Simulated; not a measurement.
**Molecular dynamics of CH$_{13}$FO$_{3}$Si$_{4}$ (part 2 of 2)**

CH$_{13}$FO$_{3}$Si$_{4}$; RKS PBE0-D4/def2-SVP.

Geometry of the input (Å):
```
Si -0.0498  0.1621  0.4264
O  1.1452  -0.7232  -0.6503
Si 2.7122  -1.3340  -0.6142
O  -0.2275  1.7528  0.1301
Si -0.9498  2.6620  -1.0392
O  -1.2872  -0.7303  0.9931
Si -2.6614  -1.3821  0.3583
C  1.0949  0.1858  1.8987
H  0.4283  -0.6815  -1.4154
F  -0.8169  -0.1382  -1.3773
H  2.7873  -2.3625  0.4441
H  2.9382  -1.9172  -1.9543
H  3.6447  -0.2195  -0.3452
H  -0.2270  2.5389  -2.3302
H  -2.3770  2.3009  -1.2156
H  -0.8601  4.0714  -0.5785
H  -3.5007  -0.3592  -0.3100
H  -3.4141  -1.9516  1.5057
H  -2.3400  -2.4796  -0.5886
H  2.0183  0.7353  1.6954
H  1.3487  -0.8216  2.2397
H  0.5939  0.6915  2.7271
```

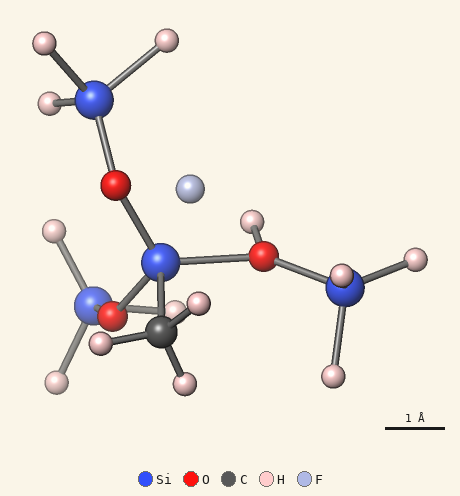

**Figure 1.** The geometry at step 20 of the log (ball-and-stick view, seen at a tilt).

### What the program printed, continued
```
md step    79: t =    19.75 fs  T =   768.2 K  F+E_penalty+E_count = -41580.54551123 eV  E_kin = 1.985978 eV  conserved = -41578.59019728 eV  (25 SCF iters, 3 dispersion substeps)
these checks for a lower state are left out or cut short: starts, cluster_reference, orbital_swaps, neighbouring_geometries, increment
2121 factors; integrals over basis functions are off by at most 8.7e-4 eV
mean field evaluation 640: about -41580.0014 eV, gradient 7.3e-6 eV
mean field -41580.00144739 eV, -1528.0368692544 hartree, gradient 7.3e-6 eV, S^2 0.000000; 0 other end points of the search recorded, 0 dependent functions left out
the calculation of the forces begins
reference -41580.00149045 eV, -1528.0368708367 hartree; 54, 54 occupied and 153, 153 virtual orbitals, 2121 factors
2121 factors; integrals over basis functions are off by at most 8.7e-4 eV
mean field -41580.00144739 eV, -1528.0368692544 hartree, gradient 7.3e-6 eV, S^2 0.000000; 1 other end points of the search recorded, 0 dependent functions left out
the calculation of the forces begins
reference -41580.00149045 eV, -1528.0368708367 hartree; 54, 54 occupied and 153, 153 virtual orbitals, 2121 factors
md step    80: t =    20.00 fs  T =   787.1 K  F+E_penalty+E_count = -41580.59364815 eV  E_kin = 2.034722 eV  conserved = -41578.59037265 eV  (29 SCF iters, 3 dispersion substeps)
```

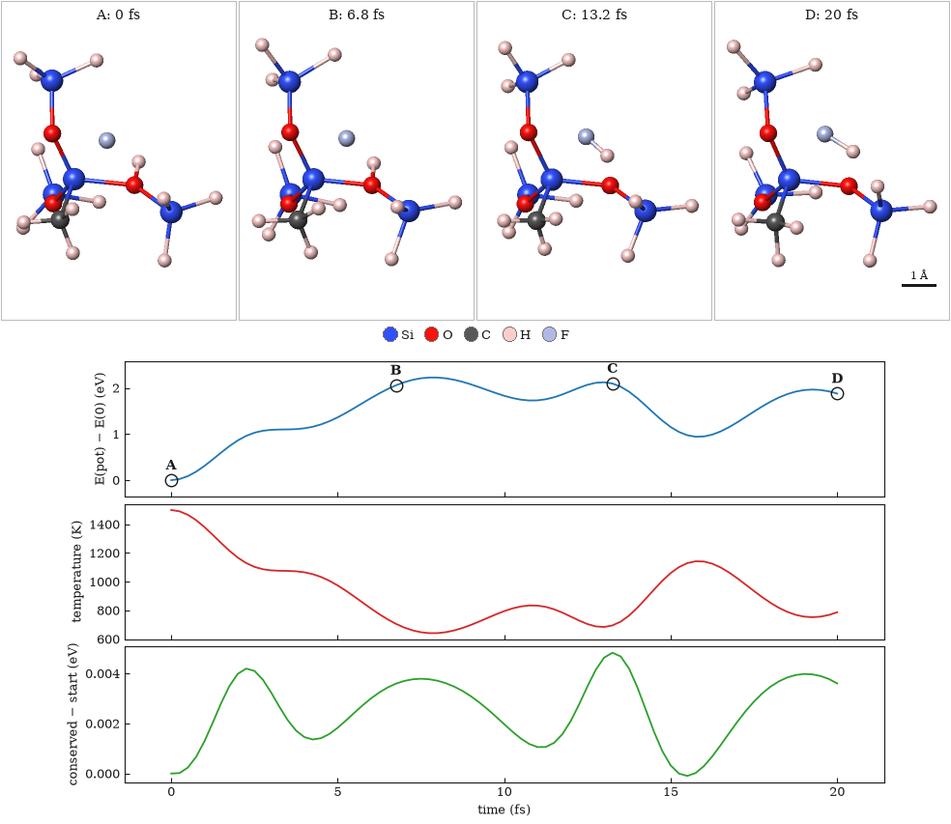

**Figure 2.** Frames of the molecular dynamics (ball-and-stick, seen at a tilt) above the curves, on which the letters mark them. The trajectory kept here has 81 frames over 20 fs. The temperature starts at 1500 K, ranges from 641 to 1500 K and averages 870 K over the second half. The potential energy ends 1.878 eV above its first value. The conserved quantity stays within 0.0049 eV. After an unweighted best fit of the last frame on the first, the root-mean-square displacement is 0.34 Å, and H20 has moved furthest (0.64 Å).

```
Total energy: -41580.59369121 eV, -1528.0586338133 hartree
Atom 0 at     0.063240     0.173321     0.441385 Å, force    -0.954037    -0.011939    -0.491731 eV/Å
Atom 1 at     1.031458    -0.848919    -0.690868 Å, force     0.196293     0.771199     0.162978 eV/Å
Atom 2 at     2.712769    -1.214214    -0.546351 Å, force    -0.667135    -0.743403    -0.009910 eV/Å
Atom 3 at     0.096788     1.908407     0.171591 Å, force    -1.525789    -1.939409    -1.481725 eV/Å
Atom 4 at    -0.996641     2.599889    -1.014247 Å, force     1.359082     0.432690    -0.421229 eV/Å
Atom 5 at    -1.345129    -0.644785     1.064835 Å, force    -0.224289     0.294021    -1.895927 eV/Å
Atom 6 at    -2.742737    -1.440173     0.376107 Å, force     1.046235     0.202838    -0.454798 eV/Å
Atom 7 at     1.086845     0.078577     1.895180 Å, force     3.487403    -1.236203     5.119295 eV/Å
Atom 8 at     0.066752    -0.678662    -1.738703 Å, force    -1.674872     1.315089     1.222658 eV/Å
Atom 9 at    -0.866169    -0.126803    -1.623092 Å, force     1.277641    -1.045414    -0.589174 eV/Å
Atom 10 at     2.749304    -2.182178     0.655418 Å, force     0.411193     0.828517    -0.530814 eV/Å
Atom 11 at     3.143025    -2.030891    -1.747827 Å, force    -0.301209     0.263692     0.217010 eV/Å
Atom 12 at     3.557690     0.046670    -0.590584 Å, force    -0.309396    -0.439339     0.397362 eV/Å
Atom 13 at    -0.534017     2.101815    -2.491471 Å, force    -0.479283     1.059501     1.615925 eV/Å
Atom 14 at    -2.308651     2.006174    -0.698095 Å, force    -0.397454     0.088044    -0.078321 eV/Å
Atom 15 at    -1.089155     4.229619    -0.849741 Å, force     0.329500    -1.999153    -0.189580 eV/Å
Atom 16 at    -3.759087    -0.516703    -0.186294 Å, force     0.134775     0.455086    -0.024432 eV/Å
Atom 17 at    -3.621577    -2.244250     1.330267 Å, force     0.911208     0.209681     0.044011 eV/Å
Atom 18 at    -2.291111    -2.300784    -0.820004 Å, force    -0.166407     0.222009     0.846908 eV/Å
Atom 19 at     2.280565     0.168137     1.833930 Å, force    -2.415219     0.273951    -0.350484 eV/Å
Atom 20 at     1.053971    -0.994899     2.477134 Å, force    -0.406928     2.396372    -1.484536 eV/Å
Atom 21 at     0.799714     0.869619     2.724072 Å, force     0.368686    -1.397831    -1.623486 eV/Å
Dipole moment:     0.404284    -0.202776    -0.096541 e Å
```

### Trajectory as extended XYZ (Å, eV, eV/Å), 5 of the 81 frames kept, from step=0 to step=80
```
22
Properties=species:S:1:pos:R:3:forces:R:3 step=0 time_fs=0.0 energy=-41582.47177 temperature=1500.0
Si   -0.0498    0.1621    0.4264    0.4475  -0.1120   0.2270
O     1.1452   -0.7232   -0.6503   -0.3565   0.0601  -0.2180
Si    2.7122   -1.3340   -0.6142    0.5623  -0.2116   0.0460
O    -0.2275    1.7528    0.1301    0.2336   0.3069   0.3243
Si   -0.9498    2.6620   -1.0392   -0.2709   0.3133  -0.4350
O    -1.2872   -0.7303    0.9931    0.0270  -0.1434   0.4859
Si   -2.6614   -1.3821    0.3583   -0.4901  -0.2287  -0.2435
C     1.0949    0.1858    1.8987   -0.0692  -0.0228  -0.1549
H     0.4283   -0.6815   -1.4154   -0.1829   0.0356  -0.1234
F    -0.8169   -0.1382   -1.3773    0.0321   0.0066   0.0520
H     2.7873   -2.3625    0.4441    0.0212  -0.1094   0.0983
H     2.9382   -1.9172   -1.9543    0.0309  -0.0602  -0.1315
H     3.6447   -0.2195   -0.3452    0.1066   0.1042   0.0206
H    -0.2270    2.5389   -2.3302    0.0730   0.0093  -0.1371
H    -2.3770    2.3009   -1.2156   -0.1473  -0.0151  -0.0232
H    -0.8601    4.0714   -0.5785   -0.0048   0.1357   0.0161
H    -3.5007   -0.3592   -0.3100   -0.1037   0.0944  -0.0627
H    -3.4141   -1.9516    1.5057   -0.0871  -0.0609   0.0827
H    -2.3400   -2.4796   -0.5886    0.0161  -0.1243  -0.0886
H     2.0183    0.7353    1.6954    0.2360   0.1519  -0.0445
H     1.3487   -0.8216    2.2397    0.0594  -0.2606   0.0993
H     0.5939    0.6915    2.7271   -0.1331   0.1311   0.2103
22
Properties=species:S:1:pos:R:3:forces:R:3 step=20 time_fs=5.0 energy=-41581.10861 temperature=973.8
Si   -0.0028    0.1526    0.4155   -1.5804   0.9959   1.1793
O     1.0982   -0.7510   -0.6558    0.3789  -0.3814  -0.5739
Si    2.7169   -1.3007   -0.6176    0.2319  -0.9817   1.7351
O    -0.1450    1.8320    0.1449    0.4355  -1.6020   0.3943
Si   -0.9573    2.6309   -1.0146    0.2750   3.0910  -2.9666
O    -1.3103   -0.7199    1.0357    0.5773   0.4792  -0.6395
Si   -2.7107   -1.3978    0.3594    2.2182  -1.2896   0.5204
C     1.0908    0.1725    1.9030   -0.4585  -0.8083  -0.4414
H     0.2579   -0.7986   -1.3945   -0.0938   0.7457  -0.0940
F    -0.8165   -0.1365   -1.4380    0.0838  -0.2777   0.2622
H     2.7931   -2.1386    0.6759   -0.1953  -0.1797  -1.0585
H     3.0050   -2.0059   -1.9175   -0.0981   0.3247   0.3753
H     3.6833   -0.2913   -0.1127   -0.0631   0.5472  -0.7975
H    -0.2961    2.5932   -2.4973   -0.5649  -0.3414   1.5926
H    -2.3685    2.2359   -1.1166   -0.3637  -0.1708   0.0854
H    -0.9298    4.2809   -0.8600    0.0043  -2.0254   0.3670
H    -3.3311   -0.2447   -0.2660   -1.0002   0.1219  -0.3610
H    -3.3519   -2.2154    1.4756   -0.2280   0.7227  -0.4097
H    -2.1446   -2.5087   -0.5452   -0.7042   0.5847   0.0039
H     2.0436    0.6307    1.5426   -0.1432  -0.5232   0.8419
H     1.0542   -0.9458    2.1133    0.8731   1.2048   0.3351
H     0.6088    0.7388    2.7295    0.4155  -0.2366  -0.3508
22
Properties=species:S:1:pos:R:3:forces:R:3 step=40 time_fs=10.0 energy=-41580.64169 temperature=794.9
Si    0.0321    0.1510    0.4143   -1.7563   1.2907   1.5078
O     1.0574   -0.7837   -0.6687    1.3183  -0.1977  -0.0150
Si    2.7232   -1.2741   -0.6070   -0.6309   0.4813   2.0425
O    -0.0569    1.8888    0.1645   -0.2042  -2.1451  -0.4442
Si   -0.9641    2.6224   -1.0118   -1.4612   0.2134  -0.3874
O    -1.3257   -0.7030    1.0690    0.4026   0.5933  -1.4589
Si   -2.7428   -1.4211    0.3638    2.4398   1.4861   0.0137
C     1.0747    0.1492    1.8918    1.0039  -0.7241   0.6654
H     0.0560   -0.7530   -1.4128   -0.0918   0.5388  -0.6817
F    -0.8156   -0.1381   -1.4959   -0.6302  -0.1802  -0.1205
H     2.7600   -1.9735    0.6991   -0.0483  -0.9631  -0.2197
H     3.0548   -2.0335   -1.8186    0.0379   0.0303  -0.2698
H     3.7049   -0.2450   -0.0627   -0.3807   0.2787  -1.1855
H    -0.4673    2.5641   -2.3641    0.5926  -0.8168  -0.9961
H    -2.4172    2.1413   -0.9989    0.6120   0.1370   0.1211
H    -0.9985    4.0903   -1.0494    0.0303   0.6264   1.0251
H    -3.3689   -0.1413   -0.2841   -0.2992  -1.4556   0.4307
H    -3.3501   -2.3289    1.3740   -0.5694   0.5438   0.1888
H    -2.0961   -2.4283   -0.5188   -0.4787  -0.0340  -0.6745
H     2.1277    0.4874    1.5434   -1.3510  -0.5955   1.1000
H     0.9762   -0.9870    2.1090    0.8016   1.7045   0.3503
H     0.6517    0.7832    2.7402    0.6627  -0.8122  -0.9923
22
Properties=species:S:1:pos:R:3:forces:R:3 step=60 time_fs=15.0 energy=-41581.31974 temperature=1060.4
Si    0.0530    0.1596    0.4255   -1.1310   0.5436   0.6234
O     1.0352   -0.8188   -0.6819    1.3375   0.3634   0.3678
Si    2.7238   -1.2447   -0.5804   -1.5476   0.1639   0.7651
O     0.0278    1.9141    0.1773   -1.1038  -2.0526  -1.2957
Si   -0.9806    2.6157   -1.0137    0.1547  -1.2568   0.1136
O    -1.3355   -0.6773    1.0809   -0.0180   0.4515  -1.8886
Si   -2.7538   -1.4344    0.3690    2.7430   0.8856   0.3182
C     1.0690    0.1178    1.8814    0.5409  -0.3809   0.6268
H    -0.0472   -0.6680   -1.5684    1.5720  -0.8797  -0.2535
F    -0.8289   -0.1371   -1.5560   -2.6472   1.2111  -0.5142
H     2.7202   -2.0174    0.6652    0.3132  -0.6168   0.2244
H     3.1084   -2.0445   -1.7652   -0.0656   0.0944  -0.1740
H     3.6502   -0.1239   -0.2715   -0.0938   0.2875  -0.4554
H    -0.5313    2.3551   -2.3996    0.2322  -0.2495  -0.1755
H    -2.3580    2.0691   -0.8544   -0.0693   0.0269   0.0456
H    -1.0612    4.0486   -1.0202    0.1400   1.1965   0.6320
H    -3.4993   -0.3201   -0.2278   -0.6101   0.0353  -0.1219
H    -3.4708   -2.3160    1.3090   -0.2018   0.2084   0.4197
H    -2.1622   -2.3460   -0.6348   -0.2465  -0.2134  -0.3841
H     2.1056    0.2543    1.7364    1.6868   0.7419  -0.5150
H     1.0496   -0.8788    2.2449   -0.3866  -1.4427   0.7278
H     0.7795    0.7673    2.6692   -0.5990   0.8824   0.9134
22
Properties=species:S:1:pos:R:3:forces:R:3 step=80 time_fs=20.0 energy=-41580.59365 temperature=787.1
Si    0.0632    0.1733    0.4414   -0.9540  -0.0119  -0.4917
O     1.0315   -0.8489   -0.6909    0.1963   0.7712   0.1630
Si    2.7128   -1.2142   -0.5464   -0.6671  -0.7434  -0.0099
O     0.0968    1.9084    0.1716   -1.5258  -1.9394  -1.4817
Si   -0.9966    2.5999   -1.0142    1.3591   0.4327  -0.4212
O    -1.3451   -0.6448    1.0648   -0.2243   0.2940  -1.8959
Si   -2.7427   -1.4402    0.3761    1.0462   0.2028  -0.4548
C     1.0868    0.0786    1.8952    3.4874  -1.2362   5.1193
H     0.0668   -0.6787   -1.7387   -1.6749   1.3151   1.2227
F    -0.8662   -0.1268   -1.6231    1.2776  -1.0454  -0.5892
H     2.7493   -2.1822    0.6554    0.4112   0.8285  -0.5308
H     3.1430   -2.0309   -1.7478   -0.3012   0.2637   0.2170
H     3.5577    0.0467   -0.5906   -0.3094  -0.4393   0.3974
H    -0.5340    2.1018   -2.4915   -0.4793   1.0595   1.6159
H    -2.3087    2.0062   -0.6981   -0.3975   0.0880  -0.0783
H    -1.0892    4.2296   -0.8497    0.3295  -1.9992  -0.1896
H    -3.7591   -0.5167   -0.1863    0.1348   0.4551  -0.0244
H    -3.6216   -2.2443    1.3303    0.9112   0.2097   0.0440
H    -2.2911   -2.3008   -0.8200   -0.1664   0.2220   0.8469
H     2.2806    0.1681    1.8339   -2.4152   0.2740  -0.3505
H     1.0540   -0.9949    2.4771   -0.4069   2.3964  -1.4845
H     0.7997    0.8696    2.7241    0.3687  -1.3978  -1.6235
```

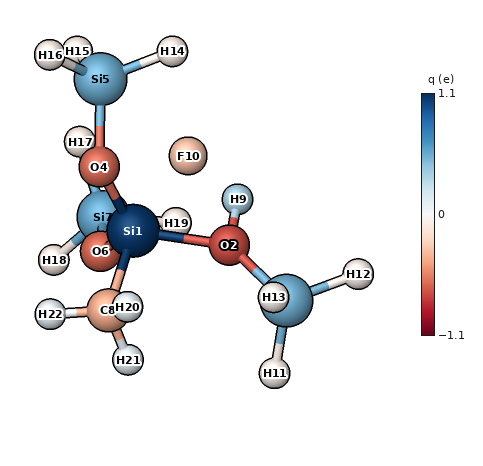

**Figure 3.** Mulliken charges, as the colour of each atom (ball-and-stick view, seen at a tilt; atoms are numbered from 1 in the order of the input). By element: Si +0.53 to +1.07, O −0.71 to −0.62, C −0.40, H −0.09 to +0.35 and F −0.32 e.

### Key numbers

```tsv
quantity	value
outcome	finished
mean temperature over the second half	870 K
trajectory	80 steps, 20 fs
ensemble	nvt_nose_hoover
temperature in the input	1500 K
time step	0.25 fs
potential energy (last step)	−41580.5937 eV
mean-field energy (last step)	−41580.0015 eV
dispersion energy (last step)	−0.5922 eV
SCF solution under orbital rotations (last step)	stable
largest force (length of the vector) (last step)	6.316 eV/Å
dipole moment (last step)	2.22 D
wall time	1.8 min (CPU time 3.4 min)
peak memory	1.4 GiB
```

### Remarks

So short a trajectory is not equilibrated. The mean temperature stays far from the 1500 K of the thermostat over the second half: the run isn't equilibrated.

Hardware used: one NVIDIA H100 GPU, with 5 threads of AMD EPYC 7R13. The host and GPU were shared with other jobs. The program was a development build.
